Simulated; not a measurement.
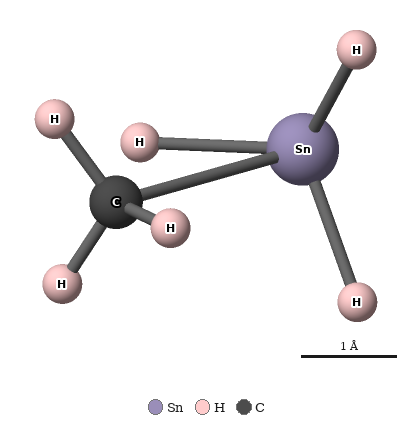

The input geometry (ball-and-stick view, seen at a tilt). Sticks mark near contacts. Bond lengths as drawn: C–H 1.10 Å, C–Sn 2.53 Å and H–Sn 1.73 to 1.74 Å.

Run report: CH$_{6}$Sn, molecular dynamics (part 1 of 3)

CH$_{6}$Sn, computed with RKS PBE/def2-SVP.

It belongs to a series of runs on one base structure; here: dynamics from the highest image of the converged band.

Input:
```yaml
crystal:
  periodic: [false, false, false]
  atoms:
    - { symbol: Sn, position_ang: [-0.374034, -0.05643, 0.461699] }
    - { symbol: H, position_ang: [0.806886, -0.205639, 1.710678] }
    - { symbol: C, position_ang: [2.155509, 0.00661, 0.483025] }
    - { symbol: H, position_ang: [2.571136, -0.976261, 0.764854] }
    - { symbol: H, position_ang: [2.306441, 0.220042, -0.589591] }
    - { symbol: H, position_ang: [2.548517, 0.822851, 1.113862] }
    - { symbol: H, position_ang: [-0.332238, 1.491034, -0.32359] }
    - { symbol: H, position_ang: [-0.246218, -1.30221, -0.740037] }
basis:
  gaussian: { orbitals: def2-SVP }
hamiltonian:
  xc: pbe
md:
  timestep: 0.5
  n_steps: 200
  ensemble: nve
  temperature: 100.0
  initial_velocities: maxwell_boltzmann
  seed: 4995
```

Machine: 1 thread of Arm Neoverse V2, 24 GiB of memory available, shared host.

Launched with:
```bash
dft run input.yaml --threads 1 --pin off --max-ram 2048MiB --backend cpu --events-out ev --progress --plain --runs-dir out
```

What the program printed:
```
Engine: dft, aarch64-unknown-linux-gnu
Functional definition: PBE
  parameter kappa = 0.804
  parameter beta = 0.06672455060314922
  exchange = pbe_x(kappa = kappa, mu = beta*pi^2/3)
  correlation = pbe_c(beta = beta)
797 factors; their error is unknown
mean field evaluation 1: about -6949.4219 eV, gradient 6.1e1 eV
mean field evaluation 2: about -6915.8477 eV, gradient 1.0e2 eV
mean field evaluation 4: about -6959.7266 eV, gradient 1.2e1 eV
mean field evaluation 8: about -6960.5311 eV, gradient 1.1e-1 eV
mean field evaluation 16: about -6960.5167 eV, gradient 4.1e-5 eV
mean field -6960.51666713 eV, -255.7942695096 hartree, gradient 4.1e-5 eV, S^2 0.000000; 0 other end points of the search recorded, 0 dependent functions left out
the calculation of the forces begins
reference -6960.51670245 eV, -255.7942708074 hartree; 17, 17 occupied and 53, 53 virtual orbitals, 797 factors
md step     0: t =     0.00 fs  T =   100.0 K  F+E_penalty+E_count = -6960.51666713 eV  E_kin = 0.077556 eV  conserved = -6960.43911114 eV  (25 SCF iters)
these checks for a lower state are left out or cut short: starts, cluster_reference, orbital_swaps, neighbouring_geometries, increment
797 factors; their error is unknown
mean field -6960.51567887 eV, -255.7942331914 hartree, gradient 1.3e-5 eV, S^2 0.000000; 0 other end points of the search recorded, 0 dependent functions left out
the calculation of the forces begins
reference -6960.51571417 eV, -255.7942344886 hartree; 17, 17 occupied and 53, 53 virtual orbitals, 797 factors
md step     1: t =     0.50 fs  T =    98.7 K  F+E_penalty+E_count = -6960.51567887 eV  E_kin = 0.076581 eV  conserved = -6960.43909800 eV  (28 SCF iters)
[... from here on the SCF iterations and repeated set-up lines of each step are left out, up to the last step ...]
md step     2: t =     1.00 fs  T =    95.3 K  F+E_penalty+E_count = -6960.51298049 eV  E_kin = 0.073917 eV  conserved = -6960.43906352 eV  (28 SCF iters)
md step     3: t =     1.50 fs  T =    90.4 K  F+E_penalty+E_count = -6960.50911463 eV  E_kin = 0.070097 eV  conserved = -6960.43901754 eV  (28 SCF iters)
md step     4: t =     2.00 fs  T =    84.9 K  F+E_penalty+E_count = -6960.50480762 eV  E_kin = 0.065836 eV  conserved = -6960.43897173 eV  (28 SCF iters)
md step     5: t =     2.50 fs  T =    79.7 K  F+E_penalty+E_count = -6960.50078546 eV  E_kin = 0.061849 eV  conserved = -6960.43893649 eV  (28 SCF iters)
md step     6: t =     3.00 fs  T =    75.7 K  F+E_penalty+E_count = -6960.49760791 eV  E_kin = 0.058689 eV  conserved = -6960.43891879 eV  (28 SCF iters)
md step     7: t =     3.50 fs  T =    73.0 K  F+E_penalty+E_count = -6960.49555760 eV  E_kin = 0.056637 eV  conserved = -6960.43892075 eV  (28 SCF iters)
md step     8: t =     4.00 fs  T =    71.8 K  F+E_penalty+E_count = -6960.49460617 eV  E_kin = 0.055667 eV  conserved = -6960.43893944 eV  (22 SCF iters)
md step     9: t =     4.50 fs  T =    71.6 K  F+E_penalty+E_count = -6960.49446163 eV  E_kin = 0.055494 eV  conserved = -6960.43896752 eV  (22 SCF iters)
md step    10: t =     5.00 fs  T =    71.8 K  F+E_penalty+E_count = -6960.49468493 eV  E_kin = 0.055690 eV  conserved = -6960.43899514 eV  (22 SCF iters)
md step    11: t =     5.50 fs  T =    72.0 K  F+E_penalty+E_count = -6960.49484569 eV  E_kin = 0.055833 eV  conserved = -6960.43901259 eV  (28 SCF iters)
md step    12: t =     6.00 fs  T =    71.8 K  F+E_penalty+E_count = -6960.49467438 eV  E_kin = 0.055661 eV  conserved = -6960.43901341 eV  (28 SCF iters)
md step    13: t =     6.50 fs  T =    71.1 K  F+E_penalty+E_count = -6960.49416192 eV  E_kin = 0.055165 eV  conserved = -6960.43899697 eV  (28 SCF iters)
md step    14: t =     7.00 fs  T =    70.4 K  F+E_penalty+E_count = -6960.49356759 eV  E_kin = 0.054598 eV  conserved = -6960.43896929 eV  (28 SCF iters)
md step    15: t =     7.50 fs  T =    70.1 K  F+E_penalty+E_count = -6960.49332391 eV  E_kin = 0.054383 eV  conserved = -6960.43894124 eV  (28 SCF iters)
md step    16: t =     8.00 fs  T =    70.8 K  F+E_penalty+E_count = -6960.49386759 eV  E_kin = 0.054943 eV  conserved = -6960.43892428 eV  (28 SCF iters)
md step    17: t =     8.50 fs  T =    72.9 K  F+E_penalty+E_count = -6960.49546211 eV  E_kin = 0.056536 eV  conserved = -6960.43892562 eV  (28 SCF iters)
md step    18: t =     9.00 fs  T =    76.3 K  F+E_penalty+E_count = -6960.49808807 eV  E_kin = 0.059144 eV  conserved = -6960.43894455 eV  (27 SCF iters)
md step    19: t =     9.50 fs  T =    80.6 K  F+E_penalty+E_count = -6960.50145396 eV  E_kin = 0.062481 eV  conserved = -6960.43897259 eV  (28 SCF iters)
md step    20: t =    10.00 fs  T =    85.3 K  F+E_penalty+E_count = -6960.50512660 eV  E_kin = 0.066130 eV  conserved = -6960.43899694 eV  (28 SCF iters)
md step    21: t =    10.50 fs  T =    89.9 K  F+E_penalty+E_count = -6960.50872880 eV  E_kin = 0.069723 eV  conserved = -6960.43900562 eV  (28 SCF iters)
md step    22: t =    11.00 fs  T =    94.3 K  F+E_penalty+E_count = -6960.51212547 eV  E_kin = 0.073133 eV  conserved = -6960.43899203 eV  (28 SCF iters)
md step    23: t =    11.50 fs  T =    98.7 K  F+E_penalty+E_count = -6960.51552928 eV  E_kin = 0.076573 eV  conserved = -6960.43895670 eV  (28 SCF iters)
md step    24: t =    12.00 fs  T =   103.9 K  F+E_penalty+E_count = -6960.51949474 eV  E_kin = 0.080588 eV  conserved = -6960.43890670 eV  (28 SCF iters)
md step    25: t =    12.50 fs  T =   110.8 K  F+E_penalty+E_count = -6960.52481023 eV  E_kin = 0.085957 eV  conserved = -6960.43885298 eV  (28 SCF iters)
md step    26: t =    13.00 fs  T =   120.6 K  F+E_penalty+E_count = -6960.53232818 eV  E_kin = 0.093521 eV  conserved = -6960.43880706 eV  (27 SCF iters)
md step    27: t =    13.50 fs  T =   134.1 K  F+E_penalty+E_count = -6960.54278442 eV  E_kin = 0.104006 eV  conserved = -6960.43877818 eV  (27 SCF iters)
md step    28: t =    14.00 fs  T =   152.0 K  F+E_penalty+E_count = -6960.55665326 eV  E_kin = 0.117882 eV  conserved = -6960.43877122 eV  (27 SCF iters)
md step    29: t =    14.50 fs  T =   174.4 K  F+E_penalty+E_count = -6960.57407108 eV  E_kin = 0.135285 eV  conserved = -6960.43878578 eV  (27 SCF iters)
md step    30: t =    15.00 fs  T =   201.2 K  F+E_penalty+E_count = -6960.59484382 eV  E_kin = 0.156027 eV  conserved = -6960.43881634 eV  (27 SCF iters)
md step    31: t =    15.50 fs  T =   231.7 K  F+E_penalty+E_count = -6960.61853591 eV  E_kin = 0.179682 eV  conserved = -6960.43885346 eV  (27 SCF iters)
md step    32: t =    16.00 fs  T =   265.3 K  F+E_penalty+E_count = -6960.64462065 eV  E_kin = 0.205735 eV  conserved = -6960.43888603 eV  (27 SCF iters)
md step    33: t =    16.50 fs  T =   301.4 K  F+E_penalty+E_count = -6960.67265629 eV  E_kin = 0.233752 eV  conserved = -6960.43890413 eV  (27 SCF iters)
md step    34: t =    17.00 fs  T =   339.8 K  F+E_penalty+E_count = -6960.70244112 eV  E_kin = 0.263539 eV  conserved = -6960.43890216 eV  (27 SCF iters)
md step    35: t =    17.50 fs  T =   380.7 K  F+E_penalty+E_count = -6960.73409988 eV  E_kin = 0.295219 eV  conserved = -6960.43888100 eV  (27 SCF iters)
md step    36: t =    18.00 fs  T =   424.5 K  F+E_penalty+E_count = -6960.76806819 eV  E_kin = 0.329220 eV  conserved = -6960.43884833 eV  (27 SCF iters)
md step    37: t =    18.50 fs  T =   472.1 K  F+E_penalty+E_count = -6960.80497233 eV  E_kin = 0.366156 eV  conserved = -6960.43881626 eV  (27 SCF iters)
md step    38: t =    19.00 fs  T =   524.3 K  F+E_penalty+E_count = -6960.84544128 eV  E_kin = 0.406644 eV  conserved = -6960.43879686 eV  (27 SCF iters)
md step    39: t =    19.50 fs  T =   581.7 K  F+E_penalty+E_count = -6960.88991834 eV  E_kin = 0.451121 eV  conserved = -6960.43879775 eV  (27 SCF iters)
md step    40: t =    20.00 fs  T =   644.3 K  F+E_penalty+E_count = -6960.93854226 eV  E_kin = 0.499723 eV  conserved = -6960.43881935 eV  (27 SCF iters)
md step    41: t =    20.50 fs  T =   712.1 K  F+E_penalty+E_count = -6960.99113894 eV  E_kin = 0.552283 eV  conserved = -6960.43885553 eV  (27 SCF iters)
md step    42: t =    21.00 fs  T =   784.5 K  F+E_penalty+E_count = -6961.04731623 eV  E_kin = 0.608420 eV  conserved = -6960.43889656 eV  (27 SCF iters)
md step    43: t =    21.50 fs  T =   860.9 K  F+E_penalty+E_count = -6961.10661501 eV  E_kin = 0.667682 eV  conserved = -6960.43893313 eV  (27 SCF iters)
md step    44: t =    22.00 fs  T =   940.9 K  F+E_penalty+E_count = -6961.16865392 eV  E_kin = 0.729694 eV  conserved = -6960.43895987 eV  (27 SCF iters)
md step    45: t =    22.50 fs  T =  1024.1 K  F+E_penalty+E_count = -6961.23321358 eV  E_kin = 0.794237 eV  conserved = -6960.43897705 eV  (27 SCF iters)
md step    46: t =    23.00 fs  T =  1110.5 K  F+E_penalty+E_count = -6961.30023388 eV  E_kin = 0.861244 eV  conserved = -6960.43899010 eV  (27 SCF iters)
md step    47: t =    23.50 fs  T =  1200.1 K  F+E_penalty+E_count = -6961.36973327 eV  E_kin = 0.930727 eV  conserved = -6960.43900664 eV  (27 SCF iters)
md step    48: t =    24.00 fs  T =  1292.8 K  F+E_penalty+E_count = -6961.44168721 eV  E_kin = 1.002652 eV  conserved = -6960.43903487 eV  (27 SCF iters)
md step    49: t =    24.50 fs  T =  1388.4 K  F+E_penalty+E_count = -6961.51589811 eV  E_kin = 1.076817 eV  conserved = -6960.43908126 eV  (27 SCF iters)
md step    50: t =    25.00 fs  T =  1486.3 K  F+E_penalty+E_count = -6961.59188721 eV  E_kin = 1.152737 eV  conserved = -6960.43914986 eV  (27 SCF iters)
md step    51: t =    25.50 fs  T =  1585.4 K  F+E_penalty+E_count = -6961.66883447 eV  E_kin = 1.229595 eV  conserved = -6960.43923964 eV  (27 SCF iters)
md step    52: t =    26.00 fs  T =  1684.3 K  F+E_penalty+E_count = -6961.74558992 eV  E_kin = 1.306244 eV  conserved = -6960.43934577 eV  (27 SCF iters)
md step    53: t =    26.50 fs  T =  1781.0 K  F+E_penalty+E_count = -6961.82074779 eV  E_kin = 1.381287 eV  conserved = -6960.43946033 eV  (26 SCF iters)
md step    54: t =    27.00 fs  T =  1873.7 K  F+E_penalty+E_count = -6961.89277214 eV  E_kin = 1.453199 eV  conserved = -6960.43957321 eV  (27 SCF iters)
md step    55: t =    27.50 fs  T =  1960.5 K  F+E_penalty+E_count = -6961.96015648 eV  E_kin = 1.520483 eV  conserved = -6960.43967396 eV  (26 SCF iters)
md step    56: t =    28.00 fs  T =  2039.6 K  F+E_penalty+E_count = -6962.02158348 eV  E_kin = 1.581829 eV  conserved = -6960.43975424 eV  (27 SCF iters)
md step    57: t =    28.50 fs  T =  2109.7 K  F+E_penalty+E_count = -6962.07604666 eV  E_kin = 1.636235 eV  conserved = -6960.43981120 eV  (26 SCF iters)
md step    58: t =    29.00 fs  T =  2170.1 K  F+E_penalty+E_count = -6962.12289314 eV  E_kin = 1.683045 eV  conserved = -6960.43984772 eV  (27 SCF iters)
md step    59: t =    29.50 fs  T =  2220.2 K  F+E_penalty+E_count = -6962.16177757 eV  E_kin = 1.721907 eV  conserved = -6960.43987079 eV  (25 SCF iters)
md step    60: t =    30.00 fs  T =  2259.9 K  F+E_penalty+E_count = -6962.19254886 eV  E_kin = 1.752659 eV  conserved = -6960.43988982 eV  (26 SCF iters)
md step    61: t =    30.50 fs  T =  2288.9 K  F+E_penalty+E_count = -6962.21510673 eV  E_kin = 1.775195 eV  conserved = -6960.43991169 eV  (26 SCF iters)
md step    62: t =    31.00 fs  T =  2307.2 K  F+E_penalty+E_count = -6962.22929232 eV  E_kin = 1.789354 eV  conserved = -6960.43993823 eV  (25 SCF iters)
md step    63: t =    31.50 fs  T =  2314.3 K  F+E_penalty+E_count = -6962.23485293 eV  E_kin = 1.794886 eV  conserved = -6960.43996729 eV  (26 SCF iters)
md step    64: t =    32.00 fs  T =  2309.9 K  F+E_penalty+E_count = -6962.23148140 eV  E_kin = 1.791490 eV  conserved = -6960.43999165 eV  (27 SCF iters)
md step    65: t =    32.50 fs  T =  2293.7 K  F+E_penalty+E_count = -6962.21892178 eV  E_kin = 1.778918 eV  conserved = -6960.44000390 eV  (27 SCF iters)
md step    66: t =    33.00 fs  T =  2265.6 K  F+E_penalty+E_count = -6962.19708605 eV  E_kin = 1.757088 eV  conserved = -6960.43999854 eV  (27 SCF iters)
md step    67: t =    33.50 fs  T =  2225.7 K  F+E_penalty+E_count = -6962.16613988 eV  E_kin = 1.726165 eV  conserved = -6960.43997442 eV  (26 SCF iters)
md step    68: t =    34.00 fs  T =  2174.7 K  F+E_penalty+E_count = -6962.12652875 eV  E_kin = 1.686595 eV  conserved = -6960.43993336 eV  (27 SCF iters)
md step    69: t =    34.50 fs  T =  2113.4 K  F+E_penalty+E_count = -6962.07894611 eV  E_kin = 1.639065 eV  conserved = -6960.43988067 eV  (27 SCF iters)
md step    70: t =    35.00 fs  T =  2043.0 K  F+E_penalty+E_count = -6962.02425552 eV  E_kin = 1.584433 eV  conserved = -6960.43982258 eV  (27 SCF iters)
md step    71: t =    35.50 fs  T =  1964.6 K  F+E_penalty+E_count = -6961.96339358 eV  E_kin = 1.523629 eV  conserved = -6960.43976503 eV  (27 SCF iters)
md step    72: t =    36.00 fs  T =  1879.4 K  F+E_penalty+E_count = -6961.89727585 eV  E_kin = 1.457563 eV  conserved = -6960.43971256 eV  (27 SCF iters)
md step    73: t =    36.50 fs  T =  1788.5 K  F+E_penalty+E_count = -6961.82672761 eV  E_kin = 1.387060 eV  conserved = -6960.43966713 eV  (27 SCF iters)
md step    74: t =    37.00 fs  T =  1692.8 K  F+E_penalty+E_count = -6961.75245716 eV  E_kin = 1.312830 eV  conserved = -6960.43962707 eV  (27 SCF iters)
md step    75: t =    37.50 fs  T =  1593.0 K  F+E_penalty+E_count = -6961.67508449 eV  E_kin = 1.235497 eV  conserved = -6960.43958727 eV  (27 SCF iters)
md step    76: t =    38.00 fs  T =  1490.1 K  F+E_penalty+E_count = -6961.59522146 eV  E_kin = 1.155681 eV  conserved = -6960.43954087 eV  (27 SCF iters)
md step    77: t =    38.50 fs  T =  1384.9 K  F+E_penalty+E_count = -6961.51358108 eV  E_kin = 1.074100 eV  conserved = -6960.43948071 eV  (27 SCF iters)
md step    78: t =    39.00 fs  T =  1278.7 K  F+E_penalty+E_count = -6961.43108681 eV  E_kin = 0.991684 eV  conserved = -6960.43940282 eV  (27 SCF iters)
md step    79: t =    39.50 fs  T =  1172.9 K  F+E_penalty+E_count = -6961.34894160 eV  E_kin = 0.909635 eV  conserved = -6960.43930687 eV  (27 SCF iters)
md step    80: t =    40.00 fs  T =  1069.5 K  F+E_penalty+E_count = -6961.26863177 eV  E_kin = 0.829434 eV  conserved = -6960.43919789 eV  (27 SCF iters)
md step    81: t =    40.50 fs  T =   970.6 K  F+E_penalty+E_count = -6961.19185117 eV  E_kin = 0.752767 eV  conserved = -6960.43908456 eV  (27 SCF iters)
md step    82: t =    41.00 fs  T =   878.6 K  F+E_penalty+E_count = -6961.12036586 eV  E_kin = 0.681389 eV  conserved = -6960.43897713 eV  (27 SCF iters)
md step    83: t =    41.50 fs  T =   795.5 K  F+E_penalty+E_count = -6961.05585827 eV  E_kin = 0.616975 eV  conserved = -6960.43888358 eV  (27 SCF iters)
md step    84: t =    42.00 fs  T =   723.3 K  F+E_penalty+E_count = -6960.99980373 eV  E_kin = 0.560996 eV  conserved = -6960.43880802 eV  (27 SCF iters)
md step    85: t =    42.50 fs  T =   663.6 K  F+E_penalty+E_count = -6960.95341224 eV  E_kin = 0.514663 eV  conserved = -6960.43874921 eV  (26 SCF iters)
md step    86: t =    43.00 fs  T =   617.5 K  F+E_penalty+E_count = -6960.91764413 eV  E_kin = 0.478941 eV  conserved = -6960.43870343 eV  (27 SCF iters)
md step    87: t =    43.50 fs  T =   586.2 K  F+E_penalty+E_count = -6960.89326832 eV  E_kin = 0.454602 eV  conserved = -6960.43866659 eV  (27 SCF iters)
md step    88: t =    44.00 fs  T =   570.3 K  F+E_penalty+E_count = -6960.88092278 eV  E_kin = 0.442286 eV  conserved = -6960.43863702 eV  (27 SCF iters)
md step    89: t =    44.50 fs  T =   570.6 K  F+E_penalty+E_count = -6960.88113814 eV  E_kin = 0.442522 eV  conserved = -6960.43861656 eV  (27 SCF iters)
md step    90: t =    45.00 fs  T =   587.6 K  F+E_penalty+E_count = -6960.89430613 eV  E_kin = 0.455696 eV  conserved = -6960.43861027 eV  (26 SCF iters)
```

The PBE/def2-SVP dynamics run behind this (8 atoms in its input) took 4.4 min (wall time) on one thread of Arm Neoverse V2. The machine was shared with other jobs. The program was a development build.
